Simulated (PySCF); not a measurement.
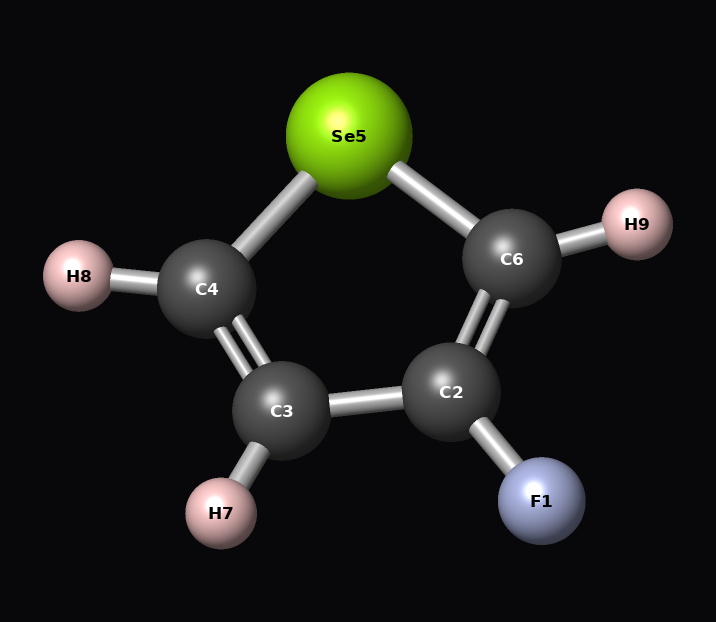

Computed geometry: PBE0-D3(BJ)/def2-SVP optimisation. No frequency run is at hand to confirm it as a minimum. Level of theory: delta-SCF UKS SCAN, pcX-2 on the ionised atom, pcseg-1 elsewhere, spin-free X2C (PySCF 2.14.0).

Give the core-electron binding energies (to vacuum) of F1 1s, C2 1s, C3 1s, C4 1s, C6 1s.

| atom | level | binding energy (eV) |
| --- | --- | --- |
| F1 | 1s | 693.1 |
| C2 | 1s | 292.8 |
| C3 | 1s | 290.7 |
| C4 | 1s | 290.9 |
| C6 | 1s | 290.7 |

The PySCF run behind this (9 atoms in its input) needed 40 s (wall time) on one thread (processor not recorded).
